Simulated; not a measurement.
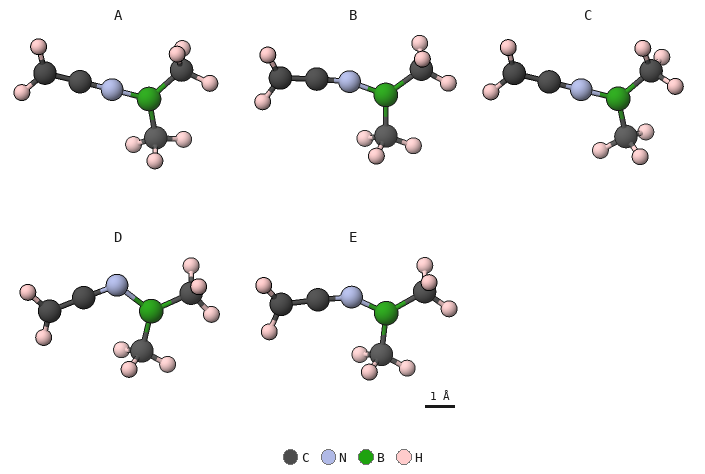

5 geometries from one relaxation of C$_{4}$H$_{8}$BN (coarse preliminary run), in shuffled order. The picture is a ball-and-stick view, seen at a tilt.

The start comes from a force field.

Level of theory: RKS PBE-D4/def2-SVP. Set-up: force threshold 0.03 eV/Å; at most 200 steps.

**Put them in the order of the run, from the start to the converged end.**

D, E, B, A, C. They are steps 0, 3, 5, 11, 24, at +33.5 kcal/mol, +7.12 kcal/mol, +2.80 kcal/mol, +0.73 kcal/mol relative to the last. An H atom moves most after the best rigid fit: 1.57 Å. Largest moves by element: H 1.57 Å, N 1.02 Å, C 0.67 Å, B 0.39 Å. Near-neighbour distances that change, for instance: B–N 1.626 → 1.406 Å, C–H 1.021 → 1.100 Å, C–N 1.267 → 1.212 Å, C–H 1.152 → 1.113 Å. Bond angles that change, for instance: C–N–B 120.8° → 180.0°, H–C–H 112.0° → 105.6°, B–C–H 108.5° → 114.4°. Among other motions, groups turn about B–C by about 50°, B–C by about 45°. After 20 accepted moves (24 points after the start) the energy has fallen by 33.5 kcal/mol. Largest force component: 3.1 eV/Å at the start, 0.0063 eV/Å at the end. The line search rejected the trial steps at points 7, 14, 16, 19 of the run, counted from 0. The forces were under the threshold at step 17 (counted from 0), but the run went on from there. Cost: 36 s on 4 threads of Arm Neoverse V1, with other jobs on the host.
